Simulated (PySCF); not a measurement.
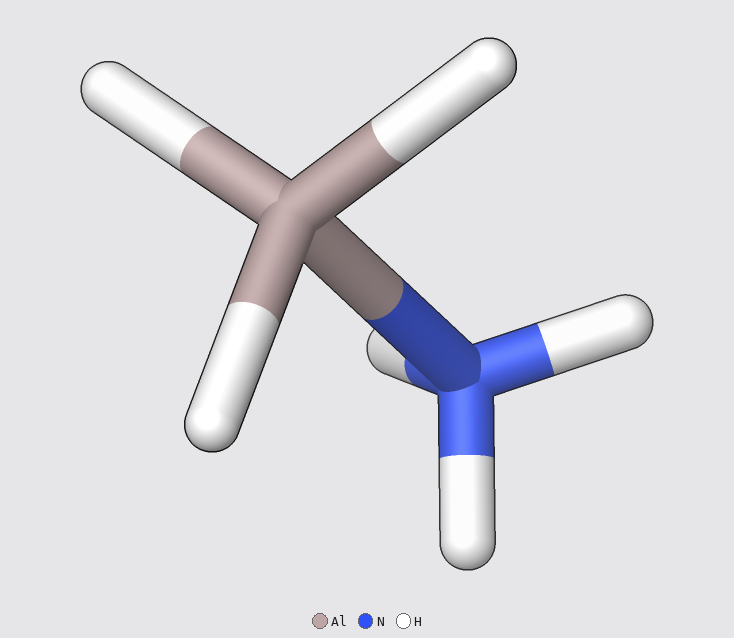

The geometry was computed by an optimisation with PBE0-D4/def2-TZVP. No frequency run is at hand to confirm it as a minimum. Method: RKS B3LYP-D4/6-31G, density fitting (PySCF 2.14.0).

What does the calculation give?

The species is AlH6N.
- dispersion correction: −14.5 kJ/mol

The B3LYP-D4/6-31G run behind this (8 atoms in its input) needed 2 s (wall time) on 4 threads of Arm Neoverse V1. The host was shared with other jobs, which can slow a run.
